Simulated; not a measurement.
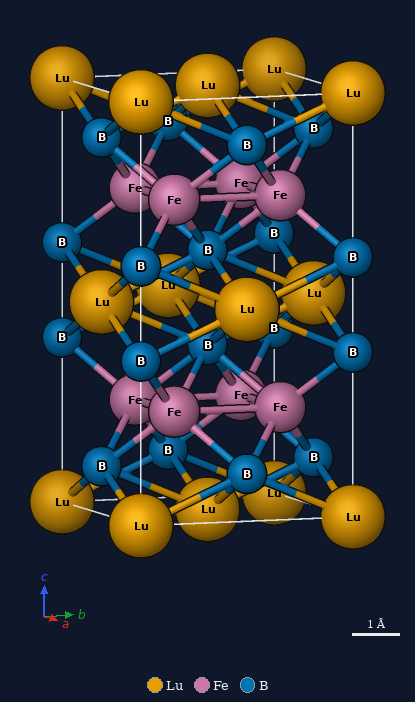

Fig. 1: The input geometry (ball-and-stick view of the cell of the calculation, seen slightly off an axis). An atom can appear more than once, as a periodic image.

**Single-point calculation of LuFe₂B₂ (part 1 of 2)**

LuFe₂B₂ (I4/mmm, 20 atoms in the cell), computed with DFT, PBEsol, plane waves, PAW, spin-polarised.

The structure was built on a prototype by a generator; it need not be a known phase. Figures and captions count atoms from 1; the log counts them from 0 in places.

The program's output:
```
Engine: dft, x86_64-unknown-linux-gnu
Pseudopotentials: kind: paw
Pseudopotential: Lu, paw, valence charge 25, recommended cutoff 420 eV (normal), Lu.paw
Pseudopotential: Fe, paw, valence charge 16, recommended cutoff 420 eV (normal), Fe.paw
Pseudopotential: B, paw, valence charge 3, recommended cutoff 420 eV (normal), B.paw
Functional definition: PBEsol
  exchange = pbesol_x
  correlation = pbesol_c
Crystal: 20 atoms, lattice volume = 213.613 Å³
Basis set: ecut = 420 eV, 4179 PW (Γ), exchange–correlation on 72×72×128 points (8 copies of the dense FFT grid, shifted against one another)
Bands: 159, of which v1, the nominal top of the filled ones, is band 126 counted from 1 (125 counted from 0)
Symmetry: 64 space group operations
Space group: I4/mmm (ITA 139), of the structure as read, at distance tolerance 6.0e-5 Å
Magnetic group: BNS 139.531 (UNI 1191), of the structure as read, at distance tolerance 6.0e-5 Å
k-points: 6 of 50
Non-local potential: Lu, projectors of the file, l = 0: 3, l = 1: 2, l = 2: 2, l = 3: 3
Non-local potential: Fe, projectors of the file, l = 0: 3, l = 1: 2, l = 2: 3, l = 3: 1
Non-local potential: B, projectors of the file, l = 0: 2, l = 1: 2, l = 2: 1
PAW form: soft (Blöchl's): semilocal exchange-correlation on the pseudo side does not see the compensation charge
PAW frozen core: Lu, regenerated for the run's functional, and the local potential with it (the file was generated under x = pbe(κ = 0.804, μ = 0.2195149727645171), c = pbe(β = 0.06672455060314922))
PAW frozen core: Fe, regenerated for the run's functional, and the local potential with it (the file was generated under x = pbe(κ = 0.804, μ = 0.2195149727645171), c = pbe(β = 0.06672455060314922))
PAW frozen core: B, regenerated for the run's functional, and the local potential with it (the file was generated under x = pbe(κ = 0.804, μ = 0.2195149727645171), c = pbe(β = 0.06672455060314922))
PAW one-centre angular grid: Lu, 590 points (default); XC on 64 Gauss nodes
PAW one-centre angular grid: Fe, 590 points (default); XC on 64 Gauss nodes
PAW one-centre angular grid: B, 110 points (default); XC on 64 Gauss nodes
Initial density: superposition of atomic densities (chi_scale 0.1, normalization cell, long waves kept (reshape's long-wave potential 0.00 eV rms))
Starting moments: Σ|m| = 11.6 μB on 8 of 20 sites
Initial wavefunctions: pseudopotential atomic-orbital guess
Functional: x = pbesol(κ = 0.804, μ = 0.12345679012345678), c = pbesol(β = 0.046)
spin=Collinear: local-Kerker preconditioning applied to the charge; magnetization (m = ρ↑ − ρ↓) channel mixes plain (no charge-response kernel on spin).
SCF iter   1: F=—  HF=-95284.060405 eV  |F-HF|=—  |Δ(HF+E_count)|=         —  Δρ=1.40e-1 (↑1.40e-1 ↓1.26e-1)  dr2=1.39e2  dr2_m=4.83e-1  M=10.113 μB ∫|m|=10.974 μB  β_m=0.30  ethr=3.10e-3  ⟨swp⟩=5.7  Hψ=8326  notcnv=0  defer=19
SCF iter   2: F=—  HF=-95271.497966 eV  |F-HF|=—  |Δ(HF+E_count)|=    1.26e1  Δρ=5.17e-2 (↑3.58e-2 ↓5.17e-2)  dr2=1.81e1  dr2_m=3.09e-1  M=8.592 μB ∫|m|=10.105 μB  β_m=0.30  ethr=3.10e-3  ⟨swp⟩=5.0  Hψ=5383  notcnv=0  defer=252
SCF iter   3: F=—  HF=-95269.216987 eV  |F-HF|=—  |Δ(HF+E_count)|=    2.28e0  Δρ=2.60e-2 (↑1.78e-2 ↓2.60e-2)  dr2=2.89e0  dr2_m=1.87e-1  M=9.845 μB ∫|m|=11.191 μB  β_m=1.00  ethr=3.10e-3  ⟨swp⟩=3.5  Hψ=3464  notcnv=0  defer=275
SCF iter   4: F=—  HF=-95268.917936 eV  |F-HF|=—  |Δ(HF+E_count)|=   2.99e-1  Δρ=2.31e-2 (↑2.21e-2 ↓2.31e-2)  dr2=3.91e0  dr2_m=7.01e-3  M=9.185 μB ∫|m|=11.153 μB  β_m=0.30  ethr=1.15e-3  ⟨swp⟩=3.7  Hψ=3975  notcnv=0  defer=265
SCF iter   5: F=—  HF=-95268.592729 eV  |F-HF|=—  |Δ(HF+E_count)|=   3.25e-1  Δρ=5.16e-3 (↑3.45e-3 ↓5.16e-3)  dr2=2.52e-2  dr2_m=2.75e-2  M=9.815 μB ∫|m|=11.585 μB  β_m=1.00  ethr=1.15e-3  ⟨swp⟩=2.5  Hψ=2962  notcnv=0  defer=265
SCF iter   6: F=—  HF=-95268.647453 eV  |F-HF|=—  |Δ(HF+E_count)|=   5.47e-2  Δρ=4.42e-3 (↑4.42e-3 ↓2.01e-3)  dr2=7.68e-2  dr2_m=3.17e-3  M=9.818 μB ∫|m|=11.731 μB  β_m=1.00  ethr=9.99e-6  ⟨swp⟩=3.4  Hψ=5635  notcnv=0  defer=264
SCF iter   7: F=—  HF=-95268.668613 eV  |F-HF|=—  |Δ(HF+E_count)|=   2.12e-2  Δρ=2.53e-3 (↑8.98e-4 ↓2.53e-3)  dr2=8.39e-3  dr2_m=5.12e-3  M=9.972 μB ∫|m|=11.885 μB  β_m=1.00  ethr=9.99e-6  ⟨swp⟩=2.0  Hψ=2869  notcnv=0  defer=264
SCF iter   8: F=—  HF=-95268.683702 eV  |F-HF|=—  |Δ(HF+E_count)|=   1.51e-2  Δρ=9.87e-4 (↑9.87e-4 ↓6.18e-4)  dr2=9.03e-4  dr2_m=9.60e-4  M=10.011 μB ∫|m|=11.963 μB  β_m=1.00  ethr=3.33e-6  ⟨swp⟩=2.2  Hψ=3181  notcnv=0  defer=264
SCF iter   9: F=—  HF=-95268.697586 eV  |F-HF|=—  |Δ(HF+E_count)|=   1.39e-2  Δρ=1.12e-3 (↑1.80e-4 ↓1.12e-3)  dr2=2.51e-3  dr2_m=5.95e-4  M=10.052 μB ∫|m|=12.027 μB  β_m=0.30  ethr=3.59e-7  ⟨swp⟩=3.0  Hψ=4591  notcnv=0  defer=264
Mixer restart at iter 9: flushing history
spin-set hold released at iteration 9 (site moments contracting): the magnetisation degrees of freedom join the quasi-Newton model from the next iteration; the mixer history was flushed
SCF iter  10: F=—  HF=-95268.706948 eV  |F-HF|=—  |Δ(HF+E_count)|=   9.36e-3  Δρ=8.79e-4 (↑6.13e-4 ↓8.79e-4)  dr2=1.68e-4  dr2_m=1.07e-3  M=10.070 μB ∫|m|=12.065 μB  β_m=0.65  ethr=3.59e-7  ⟨swp⟩=2.2  Hψ=2915  notcnv=0  defer=264
SCF iter  11: F=—  HF=-95268.721370 eV  |F-HF|=—  |Δ(HF+E_count)|=   1.44e-2  Δρ=3.04e-3 (↑1.07e-3 ↓3.04e-3)  dr2=3.51e-2  dr2_m=2.14e-3  M=10.190 μB ∫|m|=12.225 μB  β_m=0.27  ethr=6.65e-8  ⟨swp⟩=3.5  Hψ=4874  notcnv=0  defer=264  recentre
SCF iter  12: F=—  HF=-95268.716563 eV  |F-HF|=—  |Δ(HF+E_count)|=   4.81e-3  Δρ=8.88e-4 (↑8.88e-4 ↓4.92e-4)  dr2=3.62e-4  dr2_m=8.98e-4  M=10.113 μB ∫|m|=12.159 μB  β_m=0.53  ethr=6.65e-8  ⟨swp⟩=3.3  Hψ=4277  notcnv=0  defer=264
SCF iter  13: F=—  HF=-95268.718521 eV  |F-HF|=—  |Δ(HF+E_count)|=   1.96e-3  Δρ=1.96e-4 (↑1.96e-4 ↓1.83e-4)  dr2=1.15e-5  dr2_m=6.50e-5  M=10.174 μB ∫|m|=12.277 μB  β_m=0.56  ethr=6.65e-8  ⟨swp⟩=3.0  Hψ=4518  notcnv=0  defer=264
SCF iter  14: F=—  HF=-95268.718826 eV  |F-HF|=—  |Δ(HF+E_count)|=   3.06e-4  Δρ=9.54e-5 (↑5.75e-5 ↓9.54e-5)  dr2=1.33e-5  dr2_m=7.31e-6  M=10.181 μB ∫|m|=12.294 μB  β_m=0.48  ethr=4.55e-9  ⟨swp⟩=3.2  Hψ=4078  notcnv=0  defer=264
SCF iter  15: F=—  HF=-95268.718812 eV  |F-HF|=—  |Δ(HF+E_count)|=   1.40e-5  Δρ=6.08e-5 (↑2.53e-5 ↓6.08e-5)  dr2=3.04e-6  dr2_m=3.00e-6  M=10.183 μB ∫|m|=12.299 μB  β_m=0.71  ethr=4.55e-9  ⟨swp⟩=3.0  Hψ=3535  notcnv=0  defer=264
SCF iter  16: F=—  HF=-95268.718816 eV  |F-HF|=—  |Δ(HF+E_count)|=   3.42e-6  Δρ=2.87e-5 (↑2.27e-5 ↓2.87e-5)  dr2=4.66e-6  dr2_m=1.38e-7  M=10.185 μB ∫|m|=12.302 μB  β_m=0.78  ethr=1.21e-9  ⟨swp⟩=2.4  Hψ=3182  notcnv=0  defer=264
SCF iter  17: F=-95268.718815 eV  HF=-95268.718815 eV  |F-HF|=3.96e-9  |Δ(HF+E_count)|=   3.05e-7  Δρ=1.64e-6 (↑1.64e-6 ↓1.23e-6)  dr2=3.12e-9  dr2_m=2.68e-9  M=10.184 μB ∫|m|=12.302 μB  ethr=3.97e-11  ⟨swp⟩=14.2  Hψ=13979  notcnv=0
SCF 1 converged in 17 iterations: F = -95268.718815 eV  dr2 = 3.12e-9
  greatest PAW one-centre occupation: 1.001 electrons in one spin orbital (limit 2), on the Fe atom at site 11 (counted from 0), in its partial waves of l = 1
```

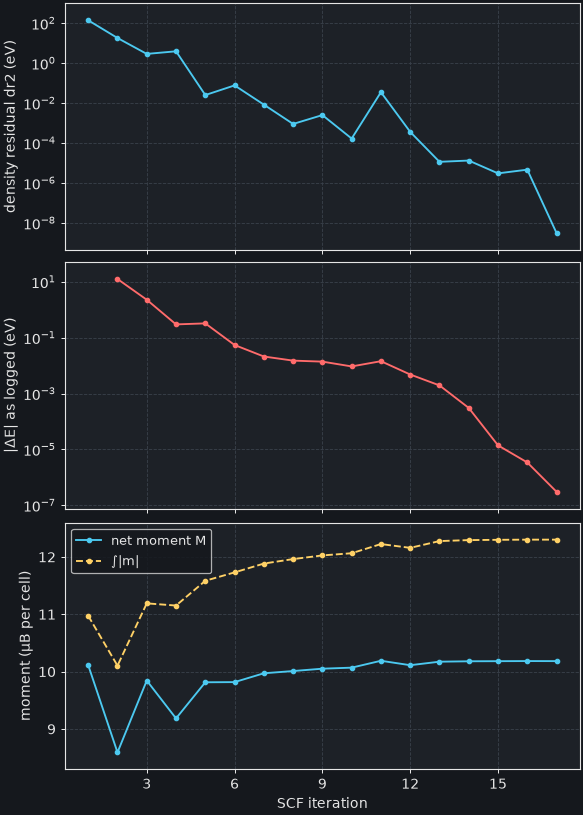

Fig. 2: Convergence of the self-consistent field: density residual dr2, size of the energy change and magnetic moment against the SCF iteration. The residual falls unevenly and jumps up by a factor of two or more 3 times on the way down. The net moment goes from 10.1 to 10.2 μB per cell, with excursions between 8.6 and 10.2 on the way.

```
SCF converged after 17 iterations
Magnetization: 10.1840 μB (131.0920 up, 120.9080 down)
Absolute magnetization: 12.3131 μB (∫|ρ↑−ρ↓|, with the PAW one-centre terms)
Spin contamination: 0.4061 ħ² per cell (⟨S²⟩ above its minimum at these occupations)
Per-site moments (μB) at R_I (Å): [(-0.02182154386588997, 1.0834955730186846), (-0.021821543865890018, 1.0834955730186846), (-0.021821543865889914, 1.0834955730186846), (-0.02182154386588998, 1.0834955730186846), (1.314721121067743, 0.8759207762419216), (1.314721121067743, 0.8759207762419219), (1.314721121067743, 0.8759207762419216), (1.3147211210677436, 0.8759207762419218), (1.314721121067743, 0.8759207762419218), (1.3147211210677434, 0.8759207762419218), (1.3147211210677434, 0.8759207762419216), (1.3147211210677436, 0.8759207762419218), (-0.07041470329418639, 0.8440826039408308), (-0.07041470329418645, 0.8440826039408308), (-0.07041470329418593, 0.8440826039408308), (-0.07041470329418603, 0.8440826039408308), (-0.07041470329418607, 0.8440826039408308), (-0.07041470329418613, 0.8440826039408308), (-0.0704147032941863, 0.8440826039408308), (-0.07041470329418636, 0.8440826039408308)]
Free energy (F): -95268.718815 eV
Harris-Foulkes:  -95268.718815 eV  (|F-HF|=3.96e-9)
Internal energy: -95268.704144 eV  (E = F + TS)
E sigma→0 (E₀):  -95268.711480 eV
Entropy (-TS):   -0.014671 eV (-0.734 meV/atom)
Fermi energy:    18.037607 eV
--- Per-component energies (eV) ---
  E_band       = -982.907768
  E_kinetic    = 4927.695392
  E_local      = -42754.527480  (includes V_loc(G=0)·N_el)
  E_nonlocal   = 4127.866458
  E_hartree    = 18137.311290
  E_xc         = -2087.130071
  E_vxc        = -2584.136493  (∫ρ·V_xc dr)
  E_paw        = -40282.663071  (= ΣΔE_a)
  E_vpaw       = -974.430371  (= ΣTr[D̂ρ^β])
  E_aug_tail   = 0.006608  (compensation charges beyond the density's cutoff)
  E_ewald      = -37343.583241
  E_core_change = 6.319971  (= ΣΔE_core)
  E_smearing   = -0.014671  (= −TS)
  E_closure    = 0.000000  (closes the sum)
  Σ components = -95268.718815   (vs F -95268.718815, Δ=0.00e0)
--- Forces (eV/Å), atoms counted from 1 ---
  atom   1  Lu    -0.00000000     0.00000000    -0.00000000
  atom   2  Lu    -0.00000000    -0.00000000     0.00000000
  atom   3  Lu    -0.00000000    -0.00000000     0.00000000
  atom   4  Lu    -0.00000000    -0.00000000    -0.00000000
  atom   5  Fe    -0.00000000    -0.00000000    -0.00000000
  atom   6  Fe     0.00000000     0.00000000     0.00000000
  atom   7  Fe     0.00000000     0.00000000    -0.00000000
  atom   8  Fe    -0.00000000    -0.00000000     0.00000000
  atom   9  Fe     0.00000000    -0.00000000     0.00000000
  atom  10  Fe     0.00000000    -0.00000000    -0.00000000
  atom  11  Fe     0.00000000     0.00000000    -0.00000000
  atom  12  Fe     0.00000000     0.00000000    -0.00000000
  atom  13  B      0.00000000     0.00000000    -0.03161220
  atom  14  B     -0.00000000    -0.00000000    -0.03161220
  atom  15  B     -0.00000000     0.00000000    -0.03161220
  atom  16  B      0.00000000     0.00000000    -0.03161220
  atom  17  B      0.00000000     0.00000000     0.03161220
  atom  18  B      0.00000000     0.00000000     0.03161220
  atom  19  B     -0.00000000     0.00000000     0.03161220
  atom  20  B      0.00000000     0.00000000     0.03161220
  max |Σ_I F_I| component: 2.08e-17 eV/Å
--- Stress (GPa, compression-positive) ---
       -0.204713       0.000000       0.000000
        0.000000      -0.204713       0.000000
       -0.000000       0.000000       0.256018
  P = ⅓ Tr σ = -0.0511 GPa (-0.511 kbar)
--- Band table (eV; the first three rows and the last of 12) ---
```

Timing: the run behind this (20 atoms in its input) took 4.4 s of wall time on 8 threads of Intel Xeon 6975P-C (Granite Rapids), with a peak memory of 1.5 GiB. Launch command: `dft run input.yaml --threads 8 --pin off --max-ram 14336MiB --backend cpu --events-out ev --progress --plain --runs-dir out`. The host was shared, and the program was a development build.
